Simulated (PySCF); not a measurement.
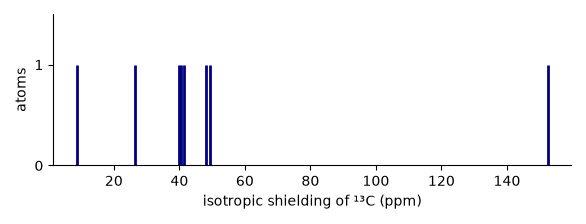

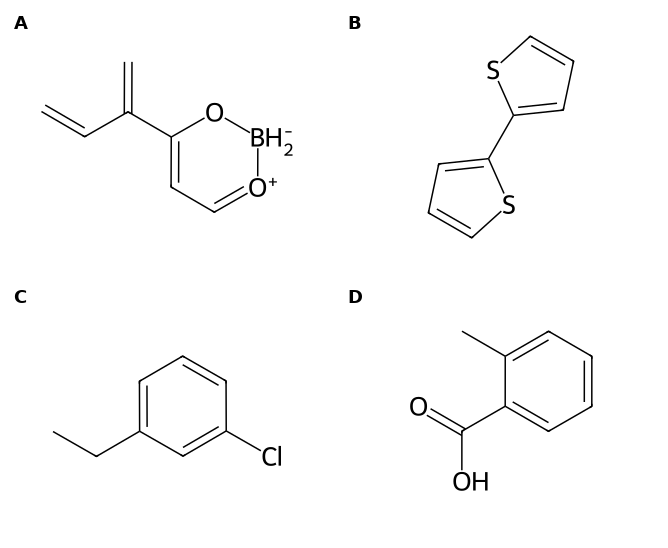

The sticks are computed shieldings of one of the molecules, for one fixed geometry (PBE0-D3(BJ)/def2-SVP) with near-equal lines merged to their mean. Low shielding means a high chemical shift. Method: GIAO B3LYP/pcSseg-1 NMR shielding, non-relativistic, gas phase (PySCF 2.14.0).

Question: Match the spectrum to a structure.

Answer: D, `Cc1ccccc1C(=O)O`. Its 8 C atoms give lines at 8.7, 26.3, 39.8, 40.4, 41.5, 48.1, 49.3, 152.4 ppm.

Run times: 4 timed runs behind this (B3LYP/pcSseg-1 NMR shielding; inputs of 16 to 19 atoms) took 30 to 38 s of wall time each, on one thread (processor not recorded).
